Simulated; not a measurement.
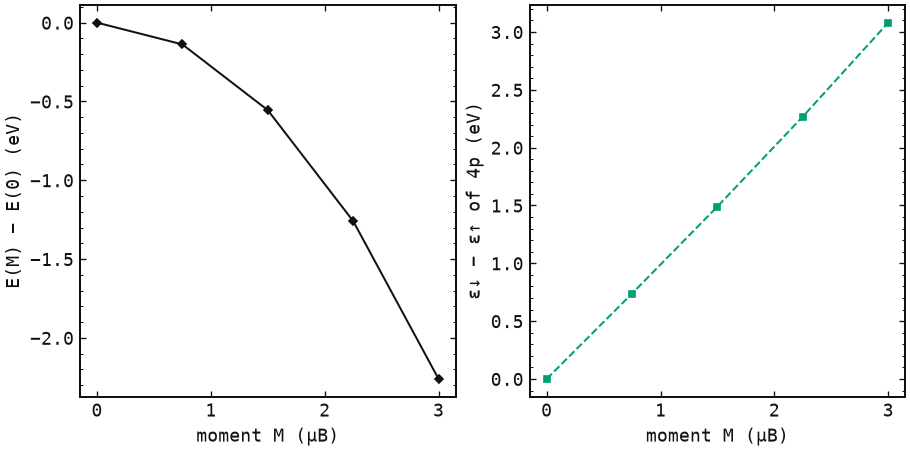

For Kr³⁺ in [Ar] 3d10 4s2 4p3, the spin moment of the 4p shell is fixed at a series of values. The calculation used the in-house radial solver at this level: scalar-relativistic Kohn-Sham, LDA (Slater exchange, Perdew-Wang correlation), spin-polarised, spherical densities, finite nucleus. The plot shows the energy and the exchange splitting.

What is the spin-polarisation energy, and which exchange integral follows?

The energy falls with the moment, to −2.26 eV at M = 3 μB, the largest moment run, in line with Hund's first rule (at fractional spins the functional's fractional-spin error adds to the fall). A fit E = −I M²/4 gives an exchange integral I of about 1.0 eV, and the exchange splitting grows nearly in proportion to M, to 3.08 eV (1.0 eV per μB).

Cost: 5 timed runs behind this needed 0.11 to 0.12 s of wall time each (median 0.12 s), on one thread (processor not recorded).
